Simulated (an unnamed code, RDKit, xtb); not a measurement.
**C3H8O2SeSi: which of the isomers drawn lies lowest?**

Which of a sample of isomers of C3H8O2SeSi is the most stable in the gas at 298.15 K, and what are its properties? The sample is small against all isomers, and the most stable one of this formula need not be in it.

The funnel: GFN2-xTB relaxations, single points with a density functional, relaxations at PBE0-D3(BJ)/def2-SVP, harmonic vibrations (at GFN2-xTB), and a last energy at a higher level. All values are calculated.

## 1. Candidates

Isomers were taken from a list of plausible structures; this is a sample, not all of them. That gives 12 candidates.

```
label                     SMILES     spin
 c055     C=C[SiH2][Se](C)(=O)=O  singlet
 c264         O[SiH](O)[Se]C1CC1  singlet
 c322         C[Se]CC(=O)O[SiH3]  singlet
 c357     C=CC[Se](=O)(=O)[SiH3]  singlet
 c447       C=CCO[Se@](=O)[SiH3]  singlet
 c456         C[Si]1([SeH])OCCO1  singlet
 c552  C[C@H]([SiH2][SeH])C(=O)O  singlet
 c702           C[Se][SiH]1OCCO1  singlet
 c805        CCO[Si@H]([SeH])C=O  singlet
 c829         C[Si@]1(O)OCC[Se]1  singlet
 c889     [SiH3]O[C@@H]1COC[Se]1  singlet
 c937          [SiH3]C1OC[Se]CO1  singlet
```

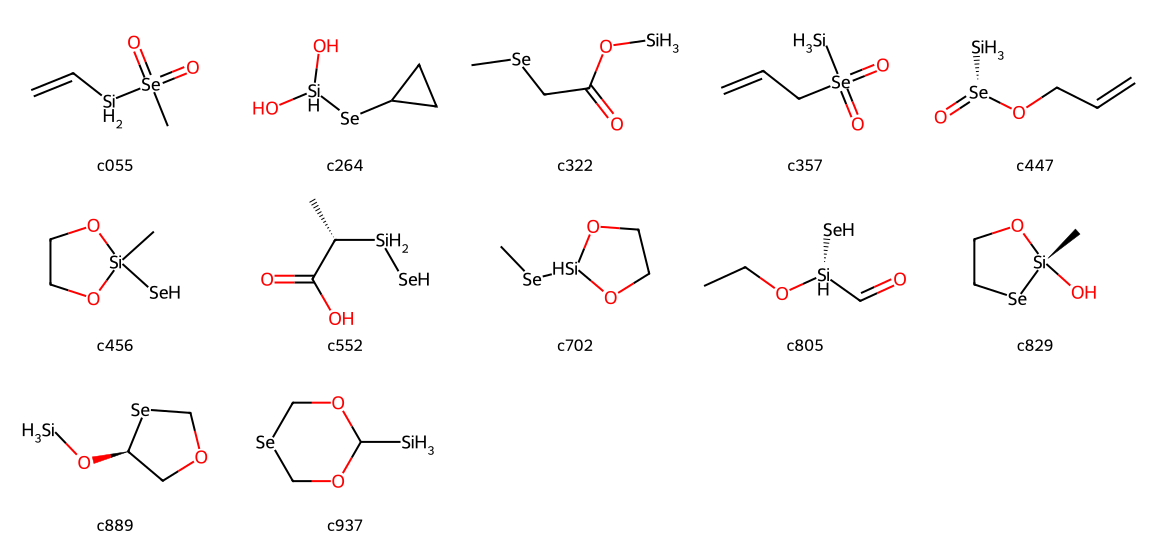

Structural formulas of the candidates.

Candidates are built by distance geometry, with a force field where one applies, in up to four conformers (letters a to d).

## 2. Search with GFN2-xTB

All 36 starts are relaxed the same way. One of them, c357a (taken from a list of plausible isomers, embedded by distance geometry and UFF), in full:

File start.xyz:

```xyz
15
c357a
C      0.791149     2.205801     1.121692
C     -0.265656     1.609835     1.573048
C     -1.546517     1.602165     0.751631
O     -2.850334     0.381813    -1.458768
O     -1.301461    -1.049130    -0.202311
Se    -1.350362     0.501416    -0.817783
Si     0.184041     0.627112    -2.485846
H      1.707567     2.216042     1.719522
H      0.858115     2.707218     0.157168
H     -0.280604     1.141424     2.576827
H     -1.783719     2.654313     0.466224
H     -2.435052     1.205871     1.424557
H      0.002359    -0.492029    -3.418648
H      0.039232     1.891050    -3.165923
H      1.572175     0.473908    -1.927643
```

Launch:

```sh
xtb start.xyz --gfn 2 --opt
```

The log of the run, shortened:

```text
* xtb version 6.7.1
[...]
          :  # basis functions                  48          :
[...]
          :  # electrons                        42          :
[...]
          :  Hamiltonian                  GFN2-xTB          :
[...]
          :  net charge                          0          :
          :  unpaired electrons                  0          :
[...]
   *** convergence criteria satisfied after 14 iterations ***
[...]
   *** GEOMETRY OPTIMIZATION CONVERGED AFTER 23 ITERATIONS ***
[...]
   *** convergence criteria satisfied after 3 iterations ***
[...]
         ::                     SUMMARY                     ::
         :::::::::::::::::::::::::::::::::::::::::::::::::::::
         :: total energy             -23.472263424729 Eh    ::
         :: gradient norm              0.000579411272 Eh/a0 ::
         :: HOMO-LUMO gap              3.690274658064 eV    ::
         ::.................................................::
         :: SCC energy               -23.687677669743 Eh    ::
         :: -> isotropic ES            0.092880750071 Eh    ::
         :: -> anisotropic ES         -0.008300675394 Eh    ::
         :: -> anisotropic XC         -0.003171597564 Eh    ::
         :: -> dispersion             -0.012713249575 Eh    ::
         :: repulsion energy           0.215414245015 Eh    ::
         :: add. restraining           0.000000000000 Eh    ::
         :: total charge              -0.000000000000 e     ::
         :::::::::::::::::::::::::::::::::::::::::::::::::::::
[...]
        21        2.0000           -0.4095708             -11.1450 (HOMO)
        22                         -0.2739557              -7.4547 (LUMO)
[...]
     #   Z          covCN         q      C6AA      α(0)
     1   6          2.839    -0.095    30.380     9.033
     2   6          2.964    -0.021    28.529     8.761
     3   6          3.797    -0.021    20.960     6.519
     4   8          0.855    -0.361    20.915     6.131
     5   8          0.855    -0.366    21.016     6.146
     6  34          3.621     0.032   234.655    26.692
     7  14          3.621     0.509    97.582    18.957
     8   1          0.926     0.054     2.275     2.359
     9   1          0.926     0.046     2.368     2.406
    10   1          0.926     0.061     2.190     2.314
    11   1          0.925     0.072     2.068     2.249
    12   1          0.925     0.091     1.868     2.138
    13   1          0.918     0.019     2.750     2.594
    14   1          0.918    -0.014     3.318     2.849
[...]
     #   Z sym  total        # sym  WBO       # sym  WBO       # sym  WBO
 ---------------------------------------------------------------------------
     1   6      3.991 --     2      1.927     8      0.976     9      0.963
     2   6      3.988 --     1      1.927     3      1.043    10      0.962
     3   6      3.990 --     2      1.043    11      0.943    12      0.925
                             6      0.815
     4   8      2.176 --     6      1.842     5      0.151
     5   8      2.170 --     6      1.846     4      0.151
     6  34      5.319 --     5      1.846     4      1.842     3      0.815
                             7      0.527
     7  14      3.409 --    15      0.881    14      0.881    13      0.865
                             6      0.527
     8   1      0.997 --     1      0.976
     9   1      0.998 --     1      0.963
    10   1      0.996 --     2      0.962
[...]
molecular dipole:
                 x           y           z       tot (Debye)
 q only:        2.593       1.701      -0.565
   full:        2.210       1.842      -0.030       7.313
molecular quadrupole (traceless):
[...]
          | TOTAL ENERGY              -23.472263424729 Eh   |
          | GRADIENT NORM               0.000579411272 Eh/α |
          | HOMO-LUMO GAP               3.690274658064 eV   |
           -------------------------------------------------
[...]
```

## 3. Distinct minima at GFN2-xTB

36 of the 36 relaxations converged; 2 ended on a minimum already found. 34 distinct structures remain, the lowest 22 here:

```
label  start               SMILES after     spin  energy (kcal/mol)
c702b  drawn           C[Se][SiH]1OCCO1  singlet                0.0
c829a  drawn         C[Si@]1(O)OCC[Se]1  singlet                1.2
c702a  drawn           C[Se][SiH]1OCCO1  singlet                1.3
c456b  drawn         C[Si]1([SeH])OCCO1  singlet                4.8
c456a  drawn         C[Si]1([SeH])OCCO1  singlet                5.0
c264d  drawn         O[SiH](O)[Se]C1CC1  singlet               13.0
c264c  drawn         O[SiH](O)[Se]C1CC1  singlet               13.3
c264b  drawn         O[SiH](O)[Se]C1CC1  singlet               14.0
c264a  drawn         O[SiH](O)[Se]C1CC1  singlet               15.0
c322c  drawn         C[Se]CC(=O)O[SiH3]  singlet               34.2
c322a  drawn         C[Se]CC(=O)O[SiH3]  singlet               35.1
c322b  drawn         C[Se]CC(=O)O[SiH3]  singlet               35.4
c889b  drawn     [SiH3]O[C@@H]1COC[Se]1  singlet               38.8
c889a  drawn     [SiH3]O[C@@H]1COC[Se]1  singlet               40.2
c889c  drawn     [SiH3]O[C@@H]1COC[Se]1  singlet               40.7
c552a  drawn  C[C@H]([SiH2][SeH])C(=O)O  singlet               45.8
c552d  drawn  C[C@H]([SiH2][SeH])C(=O)O  singlet               47.4
c552c  drawn  C[C@H]([SiH2][SeH])C(=O)O  singlet               47.9
c552b  drawn  C[C@H]([SiH2][SeH])C(=O)O  singlet               48.6
c805a  drawn        CCO[Si@H]([SeH])C=O  singlet               54.3
c805b  drawn        CCO[Si@H]([SeH])C=O  singlet               54.6
c805c  drawn        CCO[Si@H]([SeH])C=O  singlet               54.6
```

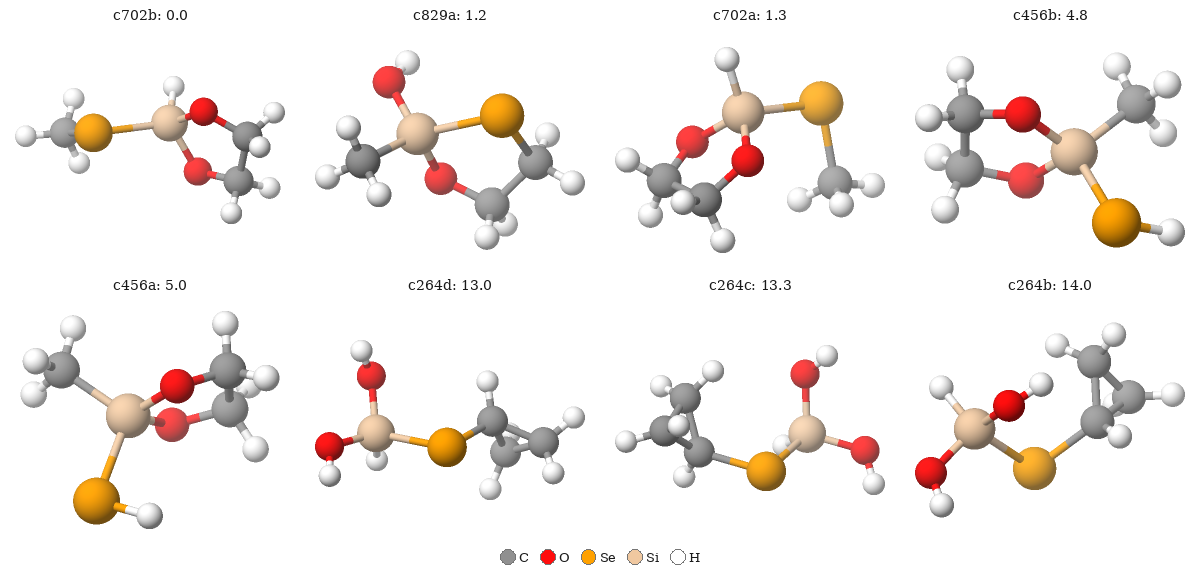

The 8 lowest minima that did not fall apart, with their GFN2-xTB energies in kcal/mol.

## 4. Single points on the low minima

A choice of the minima (the low ones first, few conformers of a pattern, up to a cap) and the lowest that fell apart get a single point at r2SCAN-D4/def2-SVP on the tight-binding geometry, and one at HF/STO-3G for comparison. The lowest singlets are also tried as triplets at the same geometry (label ending in t). Within 30 kcal/mol but not screened, among others: c264b, c264a. The first, c702b:

File input.yaml:

```yaml
crystal:
  periodic: [false, false, false]
  atoms:
    - symbol: C
      position_ang: [-2.099054, 2.954398, -2.532103]
    - symbol: C
      position_ang: [0.654083, -1.004516, -0.695729]
    - symbol: C
      position_ang: [1.597500, -0.139242, 0.156959]
    - symbol: O
      position_ang: [-0.005979, -0.161263, -1.595899]
    - symbol: O
      position_ang: [1.117075, 1.169393, 0.135326]
    - symbol: Se
      position_ang: [-1.561890, 2.617507, -0.679468]
    - symbol: Si
      position_ang: [0.240107, 1.410469, -1.215206]
    - symbol: H
      position_ang: [-2.987401, 3.579291, -2.517600]
    - symbol: H
      position_ang: [-1.291170, 3.466226, -3.046356]
    - symbol: H
      position_ang: [-2.316288, 2.007466, -3.015689]
    - symbol: H
      position_ang: [1.015212, 2.001909, -2.301288]
    - symbol: H
      position_ang: [-0.095365, -1.497641, -0.069284]
    - symbol: H
      position_ang: [1.206161, -1.759722, -1.259085]
    - symbol: H
      position_ang: [1.639050, -0.479903, 1.192856]
    - symbol: H
      position_ang: [2.606332, -0.150057, -0.267448]
basis:
  gaussian:
    orbitals: def2-SVP
hamiltonian:
  xc: r2scan
  dispersion: d4
scf:
  lower_state_search: off
```

Launch:

```sh
dft run input.yaml --threads 4 --pin off --max-ram 7830MiB --events-out events.jsonl --progress --plain --runs-dir runs
```

The log of the run, shortened:

```text
Warning: RAYON_NUM_THREADS=4 ignored (pool sized by the plan → 4); use --threads N
Functional definition: r2SCAN
  name "r2SCAN"
[...]
1766 factors; their error is unknown
[...]
mean field -80544.08900046 eV, -2959.9406760225 hartree, gradient 3.5e-6 eV, S^2 0.000000; 0 other end points of the search recorded, 0 dependent functions left out
reference -80544.08901214 eV, -2959.9406764519 hartree; 45, 45 occupied and 115, 115 virtual orbitals, 1766 factors
Total energy: -80544.19212381 eV, -2959.9444657356 hartree
Checks for a lower state left out: stability, starts, cluster_reference, orbital_swaps, neighbouring_geometries, increment
```

Run time: 2.8 s. Hardware: 4 threads of Arm Neoverse V1, shared host; peak memory 0.23 GiB.

Relative energies in kcal/mol, each column from its lowest structure that stays in one piece:

```
 label              SMILES     spin  GFN2-xTB  HF/STO-3G  r2SCAN-D4/def2-SVP
 c829a  C[Si@]1(O)OCC[Se]1  singlet       1.2        1.2                 0.0
 c456b  C[Si]1([SeH])OCCO1  singlet       4.8        0.7                14.0
 c456a  C[Si]1([SeH])OCCO1  singlet       5.0        0.0                14.4
 c702a    C[Se][SiH]1OCCO1  singlet       1.3       11.5                29.6
 c264c  O[SiH](O)[Se]C1CC1  singlet      13.3       60.5                29.9
 c264d  O[SiH](O)[Se]C1CC1  singlet      13.0       60.7                30.5
 c702b    C[Se][SiH]1OCCO1  singlet       0.0       13.4                31.2
c829at  C[Si@]1(O)OCC[Se]1  triplet         –          –               109.7
c456bt  C[Si]1([SeH])OCCO1  triplet         –          –               138.4
```

Measured from c829a, GFN2-xTB misplaces c702b by 32 kcal/mol against r2SCAN-D4/def2-SVP, so minima dropped on its energies alone could hide the lowest isomer.

## 5. Third filter: density-functional geometries

3 candidates are relaxed at PBE0-D3(BJ)/def2-SVP (chosen among the lowest in one piece, one conformer a pattern). The first, c829a:

File input.yaml:

```yaml
basis:
  gaussian: {orbitals: def2-SVP}
crystal:
  periodic: [false, false, false]
  atoms:
    - {symbol: C, position_ang: [-2.109955, 1.299198, 1.430959]}
    - {symbol: C, position_ang: [-0.401789, -1.338852, -0.806460]}
    - {symbol: C, position_ang: [-0.202050, -2.495702, 0.160885]}
    - {symbol: O, position_ang: [0.576512, 0.919633, 2.142970]}
    - {symbol: O, position_ang: [-0.059334, -0.124557, -0.206165]}
    - {symbol: Se, position_ang: [-1.019558, -2.009030, 1.891864]}
    - {symbol: Si, position_ang: [-0.593476, 0.179045, 1.307776]}
    - {symbol: H, position_ang: [-2.349244, 1.487769, 2.470494]}
    - {symbol: H, position_ang: [-2.980697, 0.858709, 0.956740]}
    - {symbol: H, position_ang: [-1.903537, 2.251109, 0.956182]}
    - {symbol: H, position_ang: [1.468116, 0.577479, 2.178443]}
    - {symbol: H, position_ang: [0.242709, -1.464321, -1.681850]}
    - {symbol: H, position_ang: [-1.446132, -1.303547, -1.138782]}
    - {symbol: H, position_ang: [-0.666909, -3.408364, -0.205887]}
    - {symbol: H, position_ang: [0.858756, -2.674114, 0.342224]}
magnetization: {spin_polarized: false, initial_magnetization: 0}
hamiltonian: {xc: {name: PBE0}, dispersion: d3bj}
scf: {lower_state_search: off}
relax: {f_tol: 0.006}
```

Launch:

```sh
dft run input.yaml --threads 4 --pin off --max-ram 7830MiB --events-out events.jsonl --progress --plain --runs-dir runs
```

The log of the run:

```text
Warning: RAYON_NUM_THREADS=4 ignored (pool sized by the plan → 4); use --threads N
The last accepted step is kept in runs//last_step.txt (removed where the run ends without a failure and the disk answers)
Functional definition: PBE0
  name "PBE0"
  parameter a = 0.25
  parameter kappa = 0.804
  parameter beta = 0.06672455060314922
  exchange = (1 - a)*pbe_x(kappa = kappa, mu = beta*pi^2/3) + a*exact_x
  correlation = pbe_c(beta = beta)
these checks for a lower state are left out or cut short: stability, starts, cluster_reference, orbital_swaps, neighbouring_geometries, increment
1707 factors; integrals over basis functions are off by at most 3.9e-4 eV
mean field evaluation 1: about -80519.9641 eV, gradient 7.4e1 eV
mean field evaluation 2: about -80511.1953 eV, gradient 9.8e1 eV
mean field evaluation 4: about -80531.0125 eV, gradient 3.6e0 eV
mean field evaluation 8: about -80531.0594 eV, gradient 7.8e-2 eV
mean field evaluation 16: about -80531.0594 eV, gradient 6.5e-6 eV
mean field -80531.05936407 eV, -2959.4618457169 hartree, gradient 6.8e-6 eV, S^2 0.000000; 0 other end points of the search recorded, 0 dependent functions left out
the calculation of the forces begins
reference -80531.05939430 eV, -2959.4618468280 hartree; 45, 45 occupied and 115, 115 virtual orbitals, 1707 factors
relax step   1: F+E_penalty+E_count = -80531.44040022 eV  Δ(F+E_penalty+E_count) = +0.000e0 eV  max|allowed force component| = 1.496e0 eV/Å  Δτ_max = 0.0000 Å  (15 SCF iters, accepted)
these checks for a lower state are left out or cut short: stability, starts, cluster_reference, orbital_swaps, neighbouring_geometries, increment
1707 factors; integrals over basis functions are off by at most 3.9e-4 eV
mean field -80531.13075010 eV, -2959.4644691051 hartree, gradient 1.9e-6 eV, S^2 0.000000; 0 other end points of the search recorded, 0 dependent functions left out
the calculation of the forces begins
reference -80531.13078034 eV, -2959.4644702166 hartree; 45, 45 occupied and 115, 115 virtual orbitals, 1707 factors
relax step   2: F+E_penalty+E_count = -80531.51144047 eV  Δ(F+E_penalty+E_count) = -7.104e-2 eV  max|allowed force component| = 8.202e-1 eV/Å  Δτ_max = 0.0367 Å  (20 SCF iters, accepted)
these checks for a lower state are left out or cut short: stability, starts, cluster_reference, orbital_swaps, neighbouring_geometries, increment
1707 factors; integrals over basis functions are off by at most 3.9e-4 eV
mean field evaluation 32: about -80531.1555 eV, gradient 2.0e-6 eV
mean field -80531.15553367 eV, -2959.4653798845 hartree, gradient 2.0e-6 eV, S^2 0.000000; 0 other end points of the search recorded, 0 dependent functions left out
the calculation of the forces begins
reference -80531.15556383 eV, -2959.4653809928 hartree; 45, 45 occupied and 115, 115 virtual orbitals, 1707 factors
relax step   3: F+E_penalty+E_count = -80531.53573901 eV  Δ(F+E_penalty+E_count) = -2.430e-2 eV  max|allowed force component| = 1.647e-1 eV/Å  Δτ_max = 0.0452 Å  (20 SCF iters, accepted)
[... 5 lines left out ...]
relax step   4: F+E_penalty+E_count = -80531.50710605 eV  Δ(F+E_penalty+E_count) = +2.863e-2 eV  max|allowed force component| = 4.474e-1 eV/Å  Δτ_max = 0.0649 Å  (18 SCF iters, rejected (line search))
[... 5 lines left out ...]
relax step   5: F+E_penalty+E_count = -80531.54056671 eV  Δ(F+E_penalty+E_count) = -4.828e-3 eV  max|allowed force component| = 6.752e-2 eV/Å  Δτ_max = 0.0318 Å  (20 SCF iters, accepted)
[... 5 lines left out ...]
relax step   6: F+E_penalty+E_count = -80531.54390900 eV  Δ(F+E_penalty+E_count) = -3.342e-3 eV  max|allowed force component| = 3.909e-2 eV/Å  Δτ_max = 0.0627 Å  (19 SCF iters, accepted)
[... 5 lines left out ...]
relax step   7: F+E_penalty+E_count = -80531.54429112 eV  Δ(F+E_penalty+E_count) = -3.821e-4 eV  max|allowed force component| = 2.925e-2 eV/Å  Δτ_max = 0.0151 Å  (20 SCF iters, accepted)
[... 6 lines left out ...]
relax step   8: F+E_penalty+E_count = -80531.54443098 eV  Δ(F+E_penalty+E_count) = -1.399e-4 eV  max|allowed force component| = 9.891e-3 eV/Å  Δτ_max = 0.0153 Å  (20 SCF iters, accepted)
[... 5 lines left out ...]
relax step   9: F+E_penalty+E_count = -80531.54445894 eV  Δ(F+E_penalty+E_count) = -2.796e-5 eV  max|allowed force component| = 8.569e-3 eV/Å  Δτ_max = 0.0053 Å  (13 SCF iters, accepted)
these checks for a lower state are left out or cut short: stability, starts, cluster_reference, orbital_swaps, neighbouring_geometries, increment
1707 factors; integrals over basis functions are off by at most 3.9e-4 eV
mean field -80531.16358898 eV, -2959.4656759118 hartree, gradient 1.2e-6 eV, S^2 0.000000; 0 other end points of the search recorded, 0 dependent functions left out
the calculation of the forces begins
reference -80531.16361883 eV, -2959.4656770087 hartree; 45, 45 occupied and 115, 115 virtual orbitals, 1707 factors
relax step  10: F+E_penalty+E_count = -80531.54446924 eV  Δ(F+E_penalty+E_count) = -1.030e-5 eV  max|allowed force component| = 5.021e-3 eV/Å  Δτ_max = 0.0049 Å  (13 SCF iters, accepted)
Total energy: -80531.54449909 eV, -2959.4796741001 hartree
Atom 0 at    -2.090363     1.317755     1.445877 Å, force    -0.000847    -0.001568     0.001468 eV/Å
Atom 1 at    -0.426362    -1.360529    -0.828258 Å, force     0.003505     0.000672    -0.005021 eV/Å
Atom 2 at    -0.172245    -2.471541     0.178493 Å, force     0.001553     0.001694     0.000546 eV/Å
Atom 3 at     0.596480     0.960544     2.129278 Å, force    -0.001180     0.000310    -0.000262 eV/Å
Atom 4 at    -0.146830    -0.101436    -0.274265 Å, force    -0.001823    -0.002058     0.002228 eV/Å
Atom 5 at    -1.014827    -1.975401     1.894892 Å, force    -0.001033     0.001615    -0.000213 eV/Å
Atom 6 at    -0.620316     0.202453     1.303334 Å, force     0.001633     0.003263     0.001472 eV/Å
Atom 7 at    -2.415682     1.396924     2.494119 Å, force    -0.000414    -0.000009    -0.000732 eV/Å
Atom 8 at    -2.928645     0.933001     0.848024 Å, force     0.000586    -0.000240     0.000166 eV/Å
Atom 9 at    -1.830266     2.327058     1.091466 Å, force     0.000987    -0.000863     0.000301 eV/Å
Atom 10 at     1.424967     0.476160     2.197705 Å, force     0.000430    -0.000684     0.000346 eV/Å
Atom 11 at     0.221088    -1.499971    -1.710683 Å, force    -0.001227    -0.002275    -0.001016 eV/Å
Atom 12 at    -1.476446    -1.408325    -1.173216 Å, force    -0.000514    -0.000693     0.000611 eV/Å
Atom 13 at    -0.610769    -3.424122    -0.149921 Å, force    -0.000252     0.000566    -0.000030 eV/Å
Atom 14 at     0.903628    -2.618113     0.352548 Å, force    -0.001404     0.000272     0.000136 eV/Å
Dipole moment:     0.089124    -0.181991    -0.229326 e Å
Checks for a lower state left out: stability, starts, cluster_reference, orbital_swaps, neighbouring_geometries, increment
```

Wall time 33 s (4 threads of Arm Neoverse V1, shared host); peak memory 0.48 GiB.

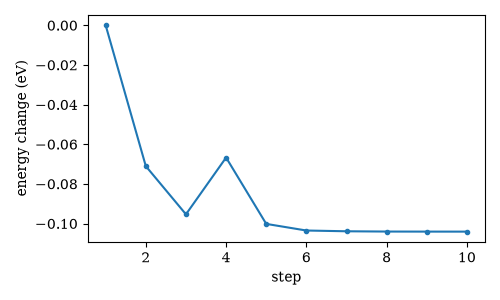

Energy along the run, all evaluated steps.

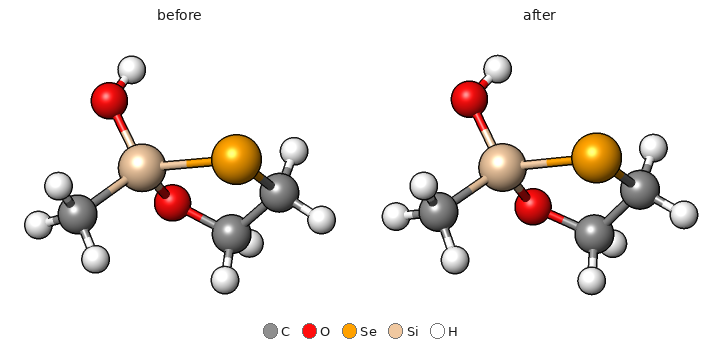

Before and after, at one scale.

After the run. Bond lengths: C2–C3 1.521 Å, C2–O5 1.404 Å, C3–Se6 1.975 Å, C1–Si7 1.851 Å, O4–Si7 1.655 Å, O5–Si7 1.675 Å, Se6–Si7 2.291 Å, C1–H8 1.100 Å, C1–H9 1.099 Å, C1–H10 1.101 Å, O4–H11 0.962 Å, C2–H12 1.103 Å, C2–H13 1.106 Å, C3–H14 1.099 Å, C3–H15 1.100 Å. Some angles: C2–C3–Se6 108.7°, C3–C2–O5 111.1°, C2–O5–Si7 118.6°, C3–Se6–Si7 86.6°, C1–Si7–O4 105.6°, C1–Si7–O5 114.0°, C1–Si7–Se6 114.6°, O4–Si7–O5 110.2°, O4–Si7–Se6 115.7°, O5–Si7–Se6 96.9°.

## 6. After refinement

```
label     spin  r2SCAN-D4/def2-SVP (kcal/mol)  PBE0-D3(BJ)/def2-SVP, relaxed (kcal/mol)  time
c829a  singlet                            0.0                                       0.0  33 s
c456b  singlet                           14.0                                      12.7  39 s
c702a  singlet                           29.6                                      27.2  46 s
```

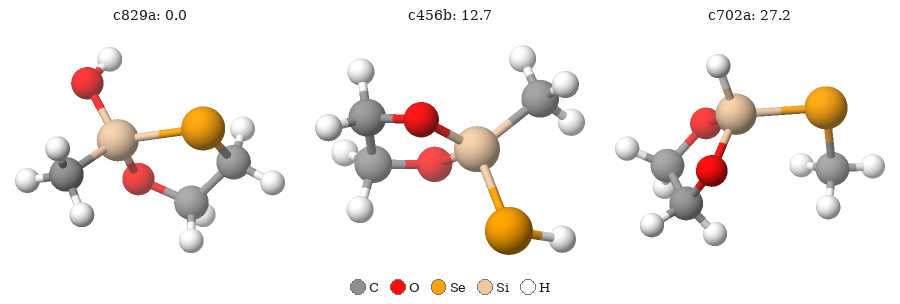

The relaxed structures, with energies at PBE0-D3(BJ)/def2-SVP in kcal/mol.

(Part 1 of 2 ends here.)
